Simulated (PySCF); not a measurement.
NMR shielding calculation, with input and output: C₂H₂N₂O

- system: C₂H₂N₂O, SMILES c1ncon1
- method: GIAO PBE0/pcSseg-1 NMR shielding, non-relativistic, IEF-PCM acetonitrile (PySCF 2.14.0)

The geometry comes from this level: PBE0-D3(BJ)/def2-SVP. It belongs to a series of runs on one base structure; here: solvent acetonitrile. Figures and captions count atoms from 1; the log counts them from 0 in places.

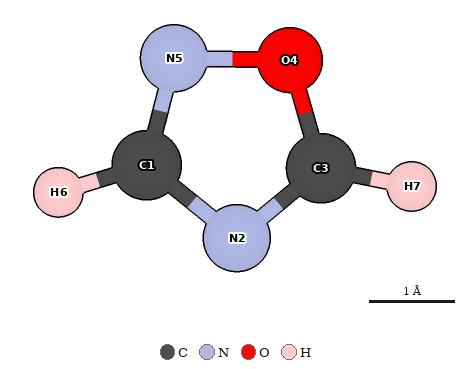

*The structure (ball-and-stick view, seen on its broad side; atoms are numbered from 1 in the order of the input).*

Bond lengths as drawn: C–H 1.09 Å, C–N 1.29 to 1.37 Å, C–O 1.33 Å and N–O 1.37 Å.

## Key numbers

```tsv
quantity	value
outcome	converged
total energy	−261.780389 hartree
HOMO	−8.87 eV
LUMO	−0.89 eV
dipole moment	1.53 D
isotropic shielding, C	11.7 to 20.3 ppm
isotropic shielding, N	−121.4 to −3.8 ppm
isotropic shielding, O	−81.7 ppm
isotropic shielding, H	22.3 to 22.5 ppm
hardware	1 CPU thread, shared host
wall time	14 s
peak memory	0.46 GiB
```

## The input
```
{"job": {"kind": "nmr", "xc": "PBE0", "basis": "pcSseg-1", "solvent": "acetonitrile", "pop": true}, "charge": 0, "multiplicity": 1}
C      0.944097     0.092834    -0.449237
N     -0.186558    -0.587013    -0.807757
C     -0.981765    -0.289362     0.166200
O     -0.433959     0.505816     1.076370
N      0.847308     0.759195     0.665781
H      1.864813     0.092372    -1.032279
H     -2.013410    -0.601090     0.327959
```

The first line tells a small driver script what to run in PySCF; the rest is the geometry in Å.

Run as:
```bash
OMP_NUM_THREADS=1 python <driver script> task.json out
```

## The program's output
```
coarse grid: 6624 points
cycle   1  E = -261.7093533665  dE =  1.037e+00  |g| = 4.218e-01  |ddm| = 2.528e+00
cycle   2  E = -261.6872427915  dE =  2.211e-02  |g| = 5.486e-01  |ddm| = 5.231e-01
cycle   3  E = -261.7428979614  dE = -5.566e-02  |g| = 6.615e-02  |ddm| = 2.985e-01
cycle   4  E = -261.7436041735  dE = -7.062e-04  |g| = 2.036e-02  |ddm| = 4.226e-02
cycle   5  E = -261.7436566619  dE = -5.249e-05  |g| = 1.148e-02  |ddm| = 1.689e-02
cycle   6  E = -261.7436826067  dE = -2.594e-05  |g| = 1.683e-03  |ddm| = 7.253e-03
cycle   7  E = -261.7436832516  dE = -6.449e-07  |g| = 3.169e-04  |ddm| = 1.583e-03
final grid: 66352 points
cycle   8  E = -261.7803714719  dE = -1.039e-05  |g| = 9.787e-03  |ddm| = 1.520e-02
cycle   9  E = -261.7803362424  dE =  3.523e-05  |g| = 1.724e-02  |ddm| = 1.304e-02
cycle  10  E = -261.7803882549  dE = -5.201e-05  |g| = 1.062e-03  |ddm| = 8.461e-03
cycle  11  E = -261.7803884875  dE = -2.326e-07  |g| = 2.675e-04  |ddm| = 8.093e-04
cycle  12  E = -261.7803884996  dE = -1.206e-08  |g| = 1.337e-04  |ddm| = 2.312e-04
cycle  13  E = -261.7803885033  dE = -3.699e-09  |g| = 2.817e-05  |ddm| = 9.150e-05
cycle  14  E = -261.7803885034  dE = -1.650e-10  |g| = 1.058e-05  |ddm| = 2.537e-05
```

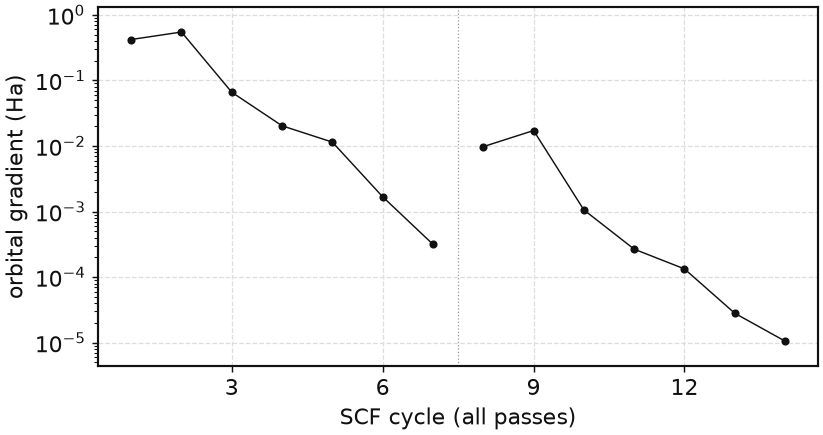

*Convergence of the self-consistent field: orbital gradient against the SCF cycle. The dotted line marks the change from a coarse to the final integration grid.*

The first 7 cycles use a coarse grid, the final grid takes over at cycle 8, and the field converges after 14 cycles in all.

```
converged SCF energy = -261.7803885034

GIAO shielding tensors (ppm)
atom      isotropic    diamagn.    paramagn.     s11        s22        s33       span
  0 C       20.345     252.429    -232.084    -80.732     33.159    108.608    189.340
  1 N       -3.796     328.482    -332.278   -166.869    -64.127    219.609    386.479
  2 C       11.723     253.839    -242.116    -68.684      5.784     98.069    166.753
  3 O      -81.723     397.707    -479.431   -223.770   -143.840    122.440    346.211
  4 N     -121.368     322.704    -444.072   -318.899   -124.203     78.999    397.898
  5 H       22.538      28.104      -5.567     20.380     22.724     24.509      4.130
  6 H       22.251      27.802      -5.551     19.425     22.910     24.418      4.993
```

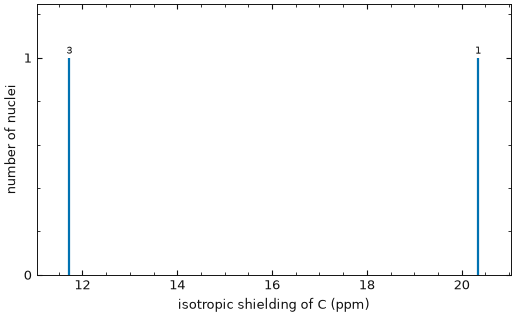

*Isotropic shieldings of the carbon nuclei in this fixed geometry, labelled by atom number; shielding grows to the right, so chemical shift grows to the left.*

The least shielded is C3 (11.7 ppm), the most shielded C1 (20.3 ppm).

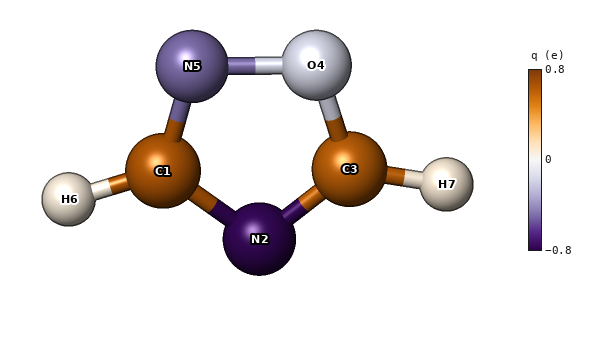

*ESP-fitted charges, as the colour of each atom (ball-and-stick view, seen at a tilt; atoms are numbered from 1 in the order of the input).*

By element: C +0.61 to +0.64, N −0.76 to −0.49, O −0.14 and H +0.06 to +0.08 e.

Hardware: one thread of Intel Xeon at 2.5 GHz. The machine was shared with other jobs.
